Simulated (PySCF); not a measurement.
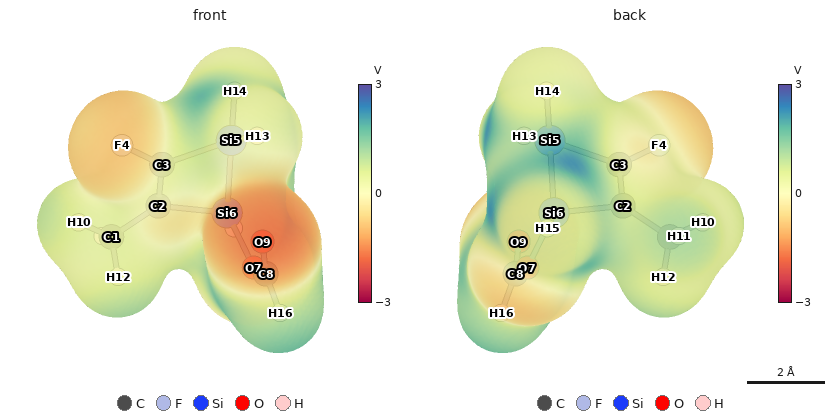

The picture shows: C₄H₇FO₂Si₂. The electrostatic potential painted on the density surface at 0.004 e/bohr³, seen from the front and from behind; the colour scale runs from red (negative) to blue (positive).

Geometry: GFN2-xTB.

Computed with PySCF, PBE0/pcSseg-1, SCF density, gas phase, non-relativistic.

```yaml
atoms:
  - { symbol: C, position_ang: [-1.5669, -1.6971, 0.2725] }
  - { symbol: C, position_ang: [-0.9077, -0.4160, -0.1038] }
  - { symbol: C, position_ang: [-1.2857, 0.8233, 0.2476] }
  - { symbol: F, position_ang: [-2.3575, 1.0836, 1.0315] }
  - { symbol: Si, position_ang: [-0.0703, 2.0674, -0.5471] }
  - { symbol: Si, position_ang: [0.6496, -0.0729, -1.1559] }
  - { symbol: O, position_ang: [2.0303, -0.6600, -0.3605] }
  - { symbol: C, position_ang: [2.5091, -0.1249, 0.7236] }
  - { symbol: O, position_ang: [2.1022, 0.8716, 1.2506] }
  - { symbol: H, position_ang: [-2.4323, -1.5204, 0.9095] }
  - { symbol: H, position_ang: [-1.8888, -2.2273, -0.6237] }
  - { symbol: H, position_ang: [-0.8628, -2.3393, 0.8018] }
  - { symbol: H, position_ang: [0.5797, 2.9943, 0.3744] }
  - { symbol: H, position_ang: [-0.7293, 2.8385, -1.6135] }
  - { symbol: H, position_ang: [0.8552, -0.9109, -2.3337] }
  - { symbol: H, position_ang: [3.3677, -0.7009, 1.1153] }
```

Which sites attract a positive test charge, and which a negative one?

Answer. A positive charge is drawn to the negative regions and a negative charge to the positive ones. The most negative region (about −1.7 V) lies over O9, the most positive (about +2.2 V) over Si5 and Si6. O9 is a likely acceptor of a hydrogen bond.

What dipole moment does the calculation give?

Answer. Its dipole moment is 2.44 D.

Cost: the PBE0/pcSseg-1 NMR shielding run behind this (16 atoms in its input) needed 82 s of wall time on one thread of Arm Neoverse N1, with a peak memory of 0.91 GiB. The host was shared with other jobs.
